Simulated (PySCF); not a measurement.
**C$_{4}$H$_{14}$NPSi: NMR shielding calculation**

The run: NMR shielding calculation of C$_{4}$H$_{14}$NPSi. Method and program: GIAO PBE0/pcSseg-1 NMR shielding, non-relativistic, gas phase (PySCF 2.14.0).

The geometry comes from this level: GFN2-xTB. It belongs to a series of runs on one base structure; here: H on N replaced by iPr. Figures and captions count atoms from 1; the log counts them from 0 in places.

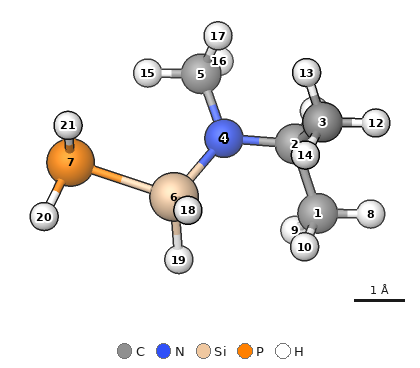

The structure (ball-and-stick view, seen on its broad side; atoms are numbered from 1 in the order of the input). Bond lengths as drawn: C–C 1.52 to 1.53 Å, C–H 1.09 to 1.10 Å, C–N 1.44 to 1.45 Å, H–P 1.38 Å, H–Si 1.47 to 1.48 Å, N–Si 1.71 Å and P–Si 2.24 Å.

### Input file
```
{"job": {"kind": "nmr", "xc": "PBE0", "basis": "pcSseg-1"}, "charge": 0, "multiplicity": 1}
C     -1.492981    -0.804073    -1.307797
C     -1.212934    -0.405004     0.135251
C     -1.872355     0.939947     0.448752
N      0.211400    -0.380731     0.418996
C      0.531129    -0.686661     1.794167
Si     1.335506     0.302094    -0.679336
P      3.355700     0.141156     0.274654
H     -2.558549    -0.975128    -1.441828
H     -0.957474    -1.715720    -1.555998
H     -1.178014    -0.019780    -1.989503
H     -1.654801    -1.169219     0.789843
H     -2.947871     0.874262     0.306307
H     -1.678152     1.233077     1.477326
H     -1.475522     1.706314    -0.211639
H      1.611329    -0.659514     1.936673
H      0.176097    -1.690164     2.047606
H      0.074055     0.025204     2.489682
H      1.035781     1.701989    -1.047660
H      1.416991    -0.477207    -1.924341
H      3.997017     0.748144    -0.784064
H      3.274727     1.327958     0.977141
```

The first line tells a small driver script what to run in PySCF; the rest is the geometry in Å.

Hardware: 1 CPU thread, shared host.

Launched with:
```bash
OMP_NUM_THREADS=1 python <driver script> task.json out
```

### Log
```
coarse grid: 17336 points
cycle   1  E = -845.7982601038  dE =  5.165e-01  |g| = 4.330e-01  |ddm| = 3.905e+00
cycle   2  E = -845.7806144598  dE =  1.765e-02  |g| = 5.209e-01  |ddm| = 1.019e+00
cycle   3  E = -845.8454447487  dE = -6.483e-02  |g| = 8.288e-02  |ddm| = 6.372e-01
cycle   4  E = -845.8467313066  dE = -1.287e-03  |g| = 2.996e-02  |ddm| = 1.036e-01
cycle   5  E = -845.8469256410  dE = -1.943e-04  |g| = 3.787e-03  |ddm| = 2.869e-02
cycle   6  E = -845.8469283293  dE = -2.688e-06  |g| = 1.592e-03  |ddm| = 5.545e-03
final grid: 154888 points
cycle   7  E = -845.8875122748  dE = -4.982e-05  |g| = 9.723e-03  |ddm| = 3.911e-02
cycle   8  E = -845.8874997419  dE =  1.253e-05  |g| = 1.196e-02  |ddm| = 2.206e-02
cycle   9  E = -845.8875364480  dE = -3.671e-05  |g| = 1.319e-03  |ddm| = 1.327e-02
cycle  10  E = -845.8875368029  dE = -3.549e-07  |g| = 2.685e-04  |ddm| = 1.442e-03
cycle  11  E = -845.8875368167  dE = -1.379e-08  |g| = 7.021e-05  |ddm| = 2.740e-04
cycle  12  E = -845.8875368176  dE = -9.727e-10  |g| = 2.372e-05  |ddm| = 7.773e-05
```

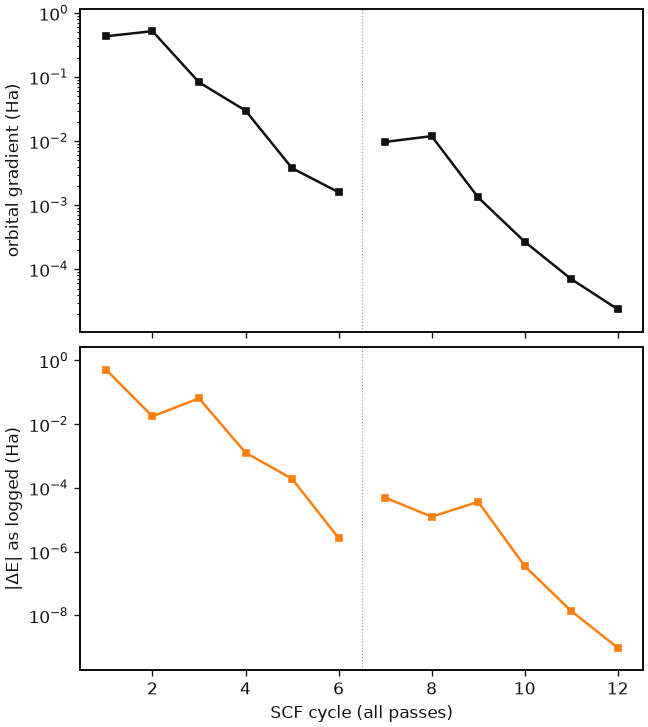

Convergence of the self-consistent field: orbital gradient and size of the energy change against the SCF cycle. The dotted line marks the change from a coarse to the final integration grid. The first 6 cycles use a coarse grid, the final grid takes over at cycle 7, and the field converges after 12 cycles in all.

```
converged SCF energy = -845.8875368176

GIAO shielding tensors (ppm)
atom      isotropic    diamagn.    paramagn.     s11        s22        s33       span
  0 C      160.295     249.378     -89.083    143.537    156.130    181.217     37.680
  1 C      131.523     242.598    -111.074    114.252    117.470    162.848     48.595
  2 C      168.170     248.441     -80.271    151.496    166.060    186.955     35.459
  3 N      238.193     330.603     -92.409    200.234    218.421    295.925     95.691
  4 C      146.429     244.810     -98.381    120.462    135.858    182.966     62.505
  5 Si     392.883     882.698    -489.815    336.362    383.806    458.481    122.119
  6 P      622.311     968.609    -346.298    558.044    608.531    700.359    142.314
  7 H       30.347      29.960       0.387     26.030     27.745     37.265     11.235
  8 H       30.212      31.329      -1.118     26.149     28.230     36.257     10.108
  9 H       30.497      31.912      -1.415     27.165     29.703     34.623      7.458
 10 H       29.012      32.768      -3.756     25.572     28.031     33.432      7.860
 11 H       31.002      30.162       0.840     26.434     28.289     38.282     11.848
 12 H       30.224      31.178      -0.954     25.273     29.297     36.101     10.828
 13 H       30.650      31.634      -0.984     26.571     30.224     35.154      8.584
 14 H       28.778      30.984      -2.206     21.718     31.194     33.424     11.706
 15 H       29.241      30.013      -0.772     24.515     26.651     36.557     12.042
 16 H       29.064      30.762      -1.698     24.440     27.032     35.720     11.280
 17 H       26.055      31.572      -5.517     21.192     25.940     31.033      9.841
 18 H       26.633      31.480      -4.846     21.963     26.417     31.520      9.557
 19 H       30.874      30.196       0.678     25.718     26.804     40.100     14.382
 20 H       30.685      31.428      -0.743     25.100     28.258     38.698     13.597
```

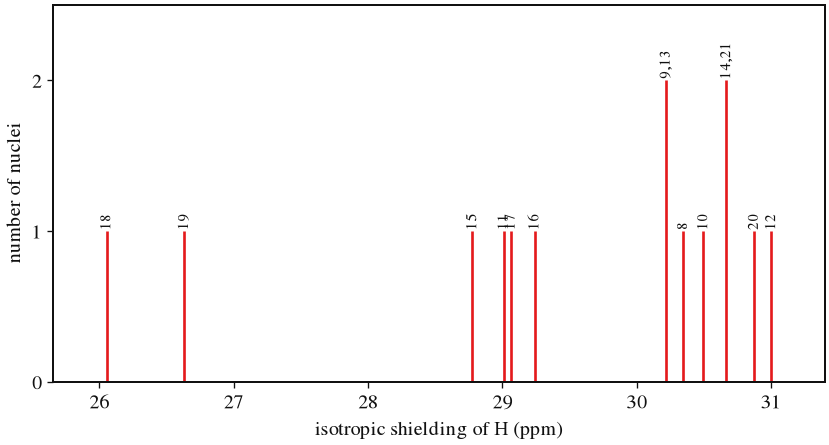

Isotropic shieldings of the hydrogen nuclei in this fixed geometry, labelled by atom number; shielding grows to the right, so chemical shift grows to the left. The least shielded is H18 (26.1 ppm), the most shielded H12 (31.0 ppm).

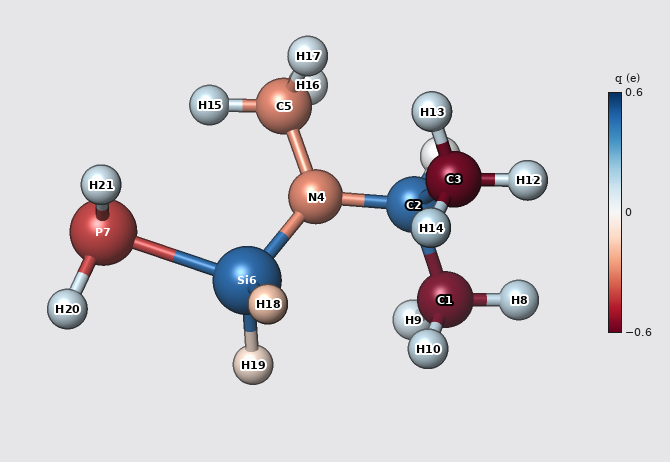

ESP-fitted charges, as the colour of each atom (ball-and-stick view, seen at a tilt; atoms are numbered from 1 in the order of the input). By element: C −0.57 to +0.48, N −0.30, Si +0.48, P −0.42 and H −0.16 to +0.16 e.

### Key numbers

| quantity | value |
| --- | --- |
| outcome | converged |
| total energy | −845.887537 hartree |
| HOMO | −6.30 eV |
| LUMO | 0.65 eV |
| dipole moment | 1.55 D |
| isotropic shielding, C | 131.5 to 168.2 ppm |
| isotropic shielding, N | 238.2 ppm |
| isotropic shielding, Si | 392.9 ppm |
| isotropic shielding, P | 622.3 ppm |
| isotropic shielding, H | 26.1 to 31.0 ppm |
| wall time | 37 s |
| peak memory | 0.93 GiB |

Hardware used: one thread of Arm Neoverse V2. The machine was shared with other jobs.
